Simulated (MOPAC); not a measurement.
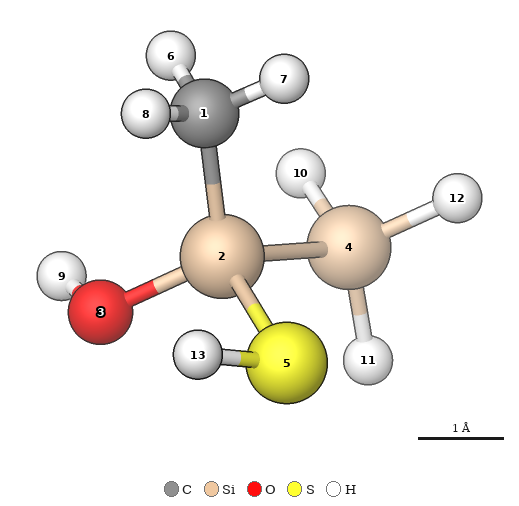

**Figure 1.** The structure as given in the input (ball-and-stick view, seen at a tilt; atoms are numbered from 1 in the order of the input).

CH8OSSi2: excited-state calculation (part 1 of 2)

CH8OSSi2, SMILES C[Si](O)([SiH3])S, computed with PM6-D3H4, closed shell, dispersion D3H4, COSMO solvent methanol (MOPAC 23.2.5).

**Input (calc.mop)**
```
MECI EPS=32.6 ROOT=3 1SCF C.I.=(5,3) N**2=1.766 SINGLET PM6-D3H4 THREADS=1 AUX(PRECISION=6)


C   1.00056 1 -0.10179 1  0.09254 1
Si  2.84980 1 -0.08703 1  0.03866 1
O   3.43145 1  0.12228 1 -1.50894 1
Si  3.61645 1  1.58954 1  1.45497 1
S   3.55541 1 -2.00293 1  0.70656 1
H   0.58697 1  0.85224 1 -0.24973 1
H   0.62720 1 -0.28269 1  1.10556 1
H   0.59423 1 -0.88548 1 -0.55499 1
H   3.23971 1  0.96801 1 -1.94691 1
H   3.11029 1  2.89705 1  0.95316 1
H   5.10298 1  1.64629 1  1.47036 1
H   3.09786 1  1.38783 1  2.83478 1
H   3.01310 1 -2.72295 1 -0.28470 1
```

Machine: 1 thread of Arm Neoverse N1, 16 GiB of memory available, shared host.

Run as:
```bash
obabel -:"C[Si](O)([SiH3])S" --gen3d -omop -xk "MECI EPS=32.6 ROOT=3 1SCF C.I.=(5,3) N**2=1.766 SINGLET PM6-D3H4 THREADS=1 AUX(PRECISION=6)" -O calc.mop
mopac calc.mop
```

**The program's output**
```
MOPAC v23.2.5
PM6-D3H4 CALCULATION RESULTS

 *  PM6-D3H4   - CORRECT DISPERSION AND HYDROGEN BOND TERMS USING THE D3H4 METHOD
 *  SINGLET    - SPIN STATE DEFINED AS A SINGLET
 *  C.I.=(N,M) - 3 DOUBLY FILLED LEVELS USED IN A C.I. INVOLVING 5 M.O.'S
 *  ROOT       - IN A C.I. CALCULATION, ROOT "3" TO BE OPTIMIZED.
 *  EPS=32.6   - USE COSMO IMPLICIT SOLVATION MODEL
 *  N**2=1.766 - USED IN COSMO-CI
 *  1SCF       - DO 1 SCF AND THEN STOP
 *  THREADS=1  - MULTI-THREADING NOT USED
 *  AUX        - OUTPUT AUXILIARY INFORMATION
 *  MECI       - M.E.C.I. WORKING TO BE PRINTED
MECI EPS=32.6 ROOT=3 1SCF C.I.=(5,3) N**2=1.766 SINGLET PM6-D3H4 THREADS=1 AUX(PRECISION=6)

   ATOM   CHEMICAL          X               Y               Z
  NUMBER   SYMBOL      (ANGSTROMS)     (ANGSTROMS)     (ANGSTROMS)

     1       C          1.00056000  *  -0.10179000  *   0.09254000  *
     2      Si          2.84980000  *  -0.08703000  *   0.03866000  *
     3       O          3.43145000  *   0.12228000  *  -1.50894000  *
     4      Si          3.61645000  *   1.58954000  *   1.45497000  *
     5       S          3.55541000  *  -2.00293000  *   0.70656000  *
     6       H          0.58697000  *   0.85224000  *  -0.24973000  *
     7       H          0.62720000  *  -0.28269000  *   1.10556000  *
     8       H          0.59423000  *  -0.88548000  *  -0.55499000  *
     9       H          3.23971000  *   0.96801000  *  -1.94691000  *
    10       H          3.11029000  *   2.89705000  *   0.95316000  *
    11       H          5.10298000  *   1.64629000  *   1.47036000  *
    12       H          3.09786000  *   1.38783000  *   2.83478000  *
    13       H          3.01310000  *  -2.72295000  *  -0.28470000  *

          CARTESIAN COORDINATES

    NO.       ATOM           X           Y           Z

     1         C          1.0006     -0.1018      0.0925
     2        Si          2.8498     -0.0870      0.0387
     3         O          3.4314      0.1223     -1.5089
     4        Si          3.6164      1.5895      1.4550
     5         S          3.5554     -2.0029      0.7066
     6         H          0.5870      0.8522     -0.2497
     7         H          0.6272     -0.2827      1.1056
     8         H          0.5942     -0.8855     -0.5550
     9         H          3.2397      0.9680     -1.9469
    10         H          3.1103      2.8971      0.9532
    11         H          5.1030      1.6463      1.4704
    12         H          3.0979      1.3878      2.8348
    13         H          3.0131     -2.7229     -0.2847

           Empirical Formula: C H8 O Si2 S  =    13 atoms

      MOLECULAR POINT GROUP   :   C1

 SINGLET STATE CALCULATION

      RHF CALCULATION, NO. OF DOUBLY OCCUPIED LEVELS = 16

 -------------------------------------------------------------------------------
 MECI EPS=32.6 ROOT=3 1SCF C.I.=(5,3) N**2=1.766 SINGLET PM6-D3H4 THREADS=1 AUX(PRECISION=6)

     1SCF WAS SPECIFIED, SO BFGS WAS NOT USED
     SCF FIELD WAS ACHIEVED

                              PM6-D3H4 CALCULATION

          FINAL HEAT OF FORMATION =         -7.79758 KCAL/MOL =     -32.62506 KJ/MOL
          VAN DER WAALS AREA      =        159.44 SQUARE ANGSTROMS

          DIELECTRIC ENERGY       =         -0.62783 EV
          COSMO AREA              =        159.44 SQUARE ANGSTROMS
          COSMO VOLUME            =        163.79 CUBIC ANGSTROMS

          IONIZATION POTENTIAL    =          8.663810 EV          STATE:   3 SINGLET A
          HOMO LUMO ENERGIES (EV) =         -8.664 -0.480
          NO. OF FILLED LEVELS    =         16
          MOLECULAR WEIGHT        =        124.3046         POINT GROUP:  C1

          MOLECULAR DIMENSIONS (Angstroms)

            Atom       Atom       Distance
            H    13    H    10     5.75553
            H     6    H    11     4.74251
            H    12    H     9     4.39430

          SCF CALCULATIONS        =          2

          WALL-CLOCK TIME         =      0.043 SECONDS
          COMPUTATION TIME        =      0.041 SECONDS

   ATOM   CHEMICAL          X               Y               Z
  NUMBER   SYMBOL      (ANGSTROMS)     (ANGSTROMS)     (ANGSTROMS)

     1       C          1.00056000  *  -0.10179000  *   0.09254000  *
     2      Si          2.84980000  *  -0.08703000  *   0.03866000  *
     3       O          3.43145000  *   0.12228000  *  -1.50894000  *
     4      Si          3.61645000  *   1.58954000  *   1.45497000  *
     5       S          3.55541000  *  -2.00293000  *   0.70656000  *
     6       H          0.58697000  *   0.85224000  *  -0.24973000  *
     7       H          0.62720000  *  -0.28269000  *   1.10556000  *
     8       H          0.59423000  *  -0.88548000  *  -0.55499000  *
     9       H          3.23971000  *   0.96801000  *  -1.94691000  *
    10       H          3.11029000  *   2.89705000  *   0.95316000  *
    11       H          5.10298000  *   1.64629000  *   1.47036000  *
    12       H          3.09786000  *   1.38783000  *   2.83478000  *
    13       H          3.01310000  *  -2.72295000  *  -0.28470000  *

                             CARTESIAN COORDINATES

   1    C        1.000560000    -0.101790000     0.092540000
   2   Si        2.849800000    -0.087030000     0.038660000
   3    O        3.431450000     0.122280000    -1.508940000
   4   Si        3.616450000     1.589540000     1.454970000
   5    S        3.555410000    -2.002930000     0.706560000
   6    H        0.586970000     0.852240000    -0.249730000
   7    H        0.627200000    -0.282690000     1.105560000
   8    H        0.594230000    -0.885480000    -0.554990000
   9    H        3.239710000     0.968010000    -1.946910000
  10    H        3.110290000     2.897050000     0.953160000
  11    H        5.102980000     1.646290000     1.470360000
  12    H        3.097860000     1.387830000     2.834780000
  13    H        3.013100000    -2.722950000    -0.284700000

           Empirical Formula: C H8 O Si2 S  =    13 atoms

      MOLECULAR POINT GROUP   :   C1

                  EIGENVALUES
 -30.67914 -29.55118 -24.78330 -19.45755 -18.46493 -15.00417 -13.95809 -13.58560
 -13.26056 -13.05792 -12.26949 -11.60838 -11.55762 -10.28193  -9.65865  -8.66381
  -0.48019  -0.20460   0.27668   0.63767   0.89725   1.07510   1.11910   1.31935
   1.40275   1.73849   1.89839   1.95288   2.00799   2.31544   2.32770   2.33961
   2.53323   3.53612   3.85525   3.97972   4.23077   4.64196   4.69054   5.79588
   6.17449   6.18520   7.30102

              NET ATOMIC CHARGES AND DIPOLE CONTRIBUTIONS

  ATOM NO.   TYPE          CHARGE      No. of ELECS.   s-Pop       p-Pop       d-Pop
    1          C          -0.612465        4.6125     1.07185     3.54062
    2         Si           0.368013        3.6320     1.22051     1.44212     0.96935
    3          O          -0.575860        6.5759     1.69816     4.87770
    4         Si           0.163529        3.8365     1.25910     2.07387     0.50350
    5          S          -0.624162        6.6242     1.91197     4.59395     0.11825
    6          H           0.199329        0.8007     0.80067
    7          H           0.196702        0.8033     0.80330
    8          H           0.203908        0.7961     0.79609
    9          H           0.390350        0.6097     0.60965
   10          H           0.018301        0.9817     0.98170
   11          H           0.002479        0.9975     0.99752
   12          H          -0.011181        1.0112     1.01118
   13          H           0.281058        0.7189     0.71894
 DIPOLE           X         Y         Z       TOTAL
 POINT-CHG.    -3.170     5.081    -0.829     6.046
 HYBRID        -0.117    -0.527    -0.288     0.611
 SUM           -3.287     4.554    -1.117     5.727

          ATOMIC ORBITAL ELECTRON POPULATIONS

     Atom    s        px        py        pz      x^2-y^2     xz        z^2       yz        xy
    1  C   1.07185   1.17721   1.18105   1.18237
    2 Si   1.22051   0.63291   0.40212   0.40710   0.20866   0.21514   0.25674   0.16293   0.12589
    3  O   1.69816   1.77428   1.50972   1.59371
    4 Si   1.25910   0.78176   0.64484   0.64728   0.17058   0.06361   0.14956   0.06246   0.05729
    5  S   1.91197   1.75758   1.34387   1.49250   0.01424   0.02610   0.01533   0.04425   0.01832
    6  H   0.80067
    7  H   0.80330
    8  H   0.79609
    9  H   0.60965
   10  H   0.98170
   11  H   0.99752
   12  H   1.01118
   13  H   0.71894

          MULTI-ELECTRON CONFIGURATION INTERACTION CALCULATION

          COMPONENT OF SPIN  =  0.0

           NO OF CONFIGURATIONS CONSIDERED = 100

 CONFIGURATIONS CONSIDERED IN C.I.
 M.O. NUMBER :        14  15  16  17  18
          ENERGY

              1        1   1   1   0   0
          0.0000       1   1   1   0   0

              2        1   1   1   0   0
          3.2826       1   1   0   1   0

              3        1   1   1   0   0
          3.6646       1   1   0   0   1

              4        1   1   1   0   0
          4.3915       1   0   1   1   0

              5        1   1   1   0   0
          4.9454       1   0   1   0   1

              6        1   1   1   0   0
          7.9310       1   0   0   1   1

              7        1   1   1   0   0
          5.0319       0   1   1   1   0

              8        1   1   1   0   0
          5.5872       0   1   1   0   1

              9        1   1   1   0   0
          8.4384       0   1   0   1   1

             10        1   1   1   0   0
         11.1708       0   0   1   1   1

             11        1   1   0   1   0
          3.2826       1   1   1   0   0

             12        1   1   0   1   0
          7.1744       1   1   0   1   0

             13        1   1   0   1   0
          7.1687       1   1   0   0   1

             14        1   1   0   1   0
          7.7628       1   0   1   1   0

             15        1   1   0   1   0
          7.9290       1   0   1   0   1

             16        1   1   0   1   0
         11.5238       1   0   0   1   1

             17        1   1   0   1   0
          8.6806       0   1   1   1   0

             18        1   1   0   1   0
          8.8482       0   1   1   0   1

             19        1   1   0   1   0
         12.3086       0   1   0   1   1

             20        1   1   0   1   0
         14.5204       0   0   1   1   1

             21        1   1   0   0   1
          3.6646       1   1   1   0   0

             22        1   1   0   0   1
          7.1687       1   1   0   1   0

             23        1   1   0   0   1
          7.7946       1   1   0   0   1

             24        1   1   0   0   1
          7.9309       1   0   1   1   0

             25        1   1   0   0   1
          8.7287       1   0   1   0   1

             26        1   1   0   0   1
         11.9359       1   0   0   1   1

             27        1   1   0   0   1
          8.7650       0   1   1   1   0

             28        1   1   0   0   1
          9.5643       0   1   1   0   1

             29        1   1   0   0   1
         12.6370       0   1   0   1   1

             30        1   1   0   0   1
         15.0226       0   0   1   1   1

             31        1   0   1   1   0
          4.3915       1   1   1   0   0

             32        1   0   1   1   0
          7.7628       1   1   0   1   0

             33        1   0   1   1   0
          7.9309       1   1   0   0   1

             34        1   0   1   1   0
         12.2916       1   0   1   1   0

             35        1   0   1   1   0
         12.6317       1   0   1   0   1

             36        1   0   1   1   0
         15.7060       1   0   0   1   1

             37        1   0   1   1   0
         11.2524       0   1   1   1   0

             38        1   0   1   1   0
         11.5938       0   1   1   0   1

             39        1   0   1   1   0
         14.5337       0   1   0   1   1

             40        1   0   1   1   0
         20.6860       0   0   1   1   1

             41        1   0   1   0   1
          4.9454       1   1   1   0   0

             42        1   0   1   0   1
          7.9290       1   1   0   1   0

             43        1   0   1   0   1
          8.7287       1   1   0   0   1

             44        1   0   1   0   1
         12.6317       1   0   1   1   0

             45        1   0   1   0   1
         13.6034       1   0   1   0   1

             46        1   0   1   0   1
         16.2900       1   0   0   1   1

             47        1   0   1   0   1
         11.5088       0   1   1   1   0
```
